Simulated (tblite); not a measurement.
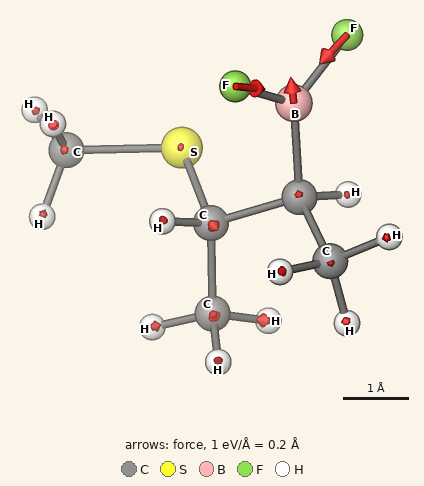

Starting geometry of C₅H₁₁BF₂S with the computed forces as red arrows. The picture is a ball-and-stick view, seen at a tilt.

Level of theory: tblite 0.8.0, GFN2-xTB geometry optimisation, gas phase. 

Q: What follows when this structure is relaxed?

A: It isn't relaxed: the largest force vector, on an F atom, is 3.65 eV/Å. The final displacements have little in common with the starting forces (cosine between the two patterns 0.10). After 146 geometry steps the energy has fallen by 19.5 kcal/mol. The atom that moves furthest after the best rigid fit is an H atom (0.93 Å). Largest moves by element: H 0.93 Å, F 0.92 Å, B 0.73 Å, C 0.66 Å, S 0.21 Å. Among the contacts that change: B–S 3.221 → 2.362 Å, B–F 1.445 → 1.331 Å, C–H 1.133 → 1.087 Å, C–S 1.828 → 1.862 Å. Bond angles that change, for instance: C–C–B 110.6° → 101.1°, S–C–C 109.9° → 102.0°, C–C–B 108.3° → 116.1°. Among other motions, groups turn about C–C by about 30°, C–S by about 25°. The run took 1.8 s on 1 thread of Arm Neoverse N1 (shared host).
